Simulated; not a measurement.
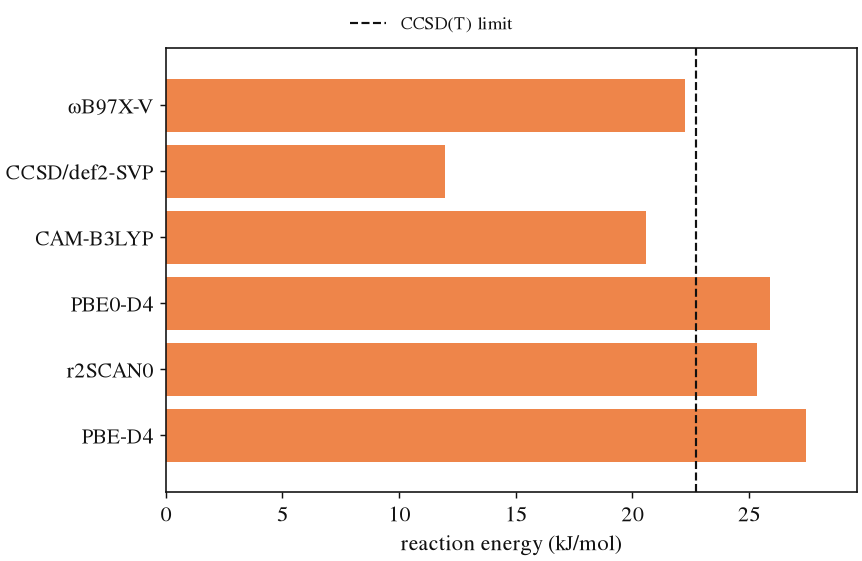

Electronic reaction energy of SiH₂Br₂ (Br[SiH2]Br) + AlNH₄ ([NH2][AlH2]) → AlSiNH₅Br ([AlH2][NH][SiH2]Br) + HBr (Br) (SMILES in brackets) at several levels (functionals in def2-TZVPP unless a basis is named), isolated molecules at PBE0-D4 triple-zeta geometries, minima by their frequencies, no zero-point or thermal terms. The line is frozen-core CCSD(T) at the basis limit (MP2 extrapolated from triple and quadruple zeta, plus CCSD(T) less MP2 in a smaller set). No dispersion term is added to CAM-B3LYP and r2SCAN0. The distance of CCSD/def2-SVP to the limit includes basis error. The limit lies 6.3 kJ/mol from CCSD(T)/def2-TZVPP, so the line itself is uncertain by a part of that.

> Which level comes closest to the line (CCSD(T) limit), and which misses most?

Closest ωB97X-V (22.2 kJ/mol), against 22.7 kJ/mol; farthest CCSD/def2-SVP (12.0 kJ/mol).

> Give the values.

| level | kJ/mol | less CCSD(T) limit |
| --- | --- | --- |
| ωB97X-V | 22.2 | −0.5 |
| CCSD/def2-SVP | 12.0 | −10.7 |
| CAM-B3LYP | 20.6 | −2.1 |
| PBE0-D4 | 25.9 | 3.2 |
| r2SCAN0 | 25.3 | 2.6 |
| PBE-D4 | 27.4 | 4.7 |
| CCSD(T) limit | 22.7 | 0.0 |

Caveats: no scalar relativity up to krypton; outer-core shells are correlated without core-valence functions, which makes the correlated values less sure; one conformer of each flexible molecule.
